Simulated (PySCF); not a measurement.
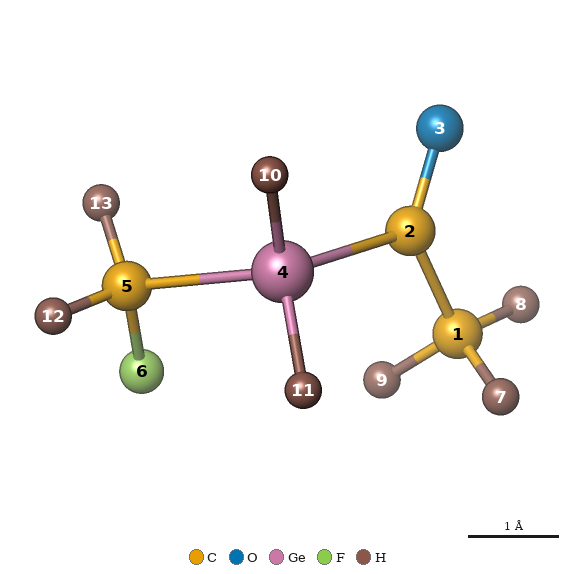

Orthographic view. Distant atoms are faded towards the background colour. Computed geometry: GFN2-xTB optimisation. No frequency run is at hand to confirm it as a minimum.

Give the geometry as a Z-matrix, atoms in numerical order, with these reference atoms: 2 to 1; 3 to 2, 1; 4 to 2, 3, 1; 5 to 4, 2, 3; 6 to 5, 4, 2; 7 to 1, 2, 3; 8 to 1, 7, 2; 9 to 1, 8, 7; 10 to 4, 5, 6; 11 to 4, 10, 5; 12 to 5, 6, 4; 13 to 5, 12, 6.

```
C  
C    1   1.492
O    2   1.201   1   124.8
Ge   2   2.022   3   119.4   1  -177.2
C    4   1.999   2   107.6   3    97.3
F    5   1.382   4   107.5   2    56.6
H    1   1.090   2   108.6   3   120.0
H    1   1.088   7   110.2   2   122.6
H    1   1.090   8   110.3   7  -118.6
H    4   1.503   5   108.1   6   177.4
H    4   1.511  10   109.2   5  -115.6
H    5   1.092   6   107.0   4  -122.0
H    5   1.092  12   109.2   6   115.3
```

Cost: the PBE0/pcSseg-1 NMR shielding run behind this (13 atoms in its input) needed 20 s of wall time on one thread (processor not recorded).
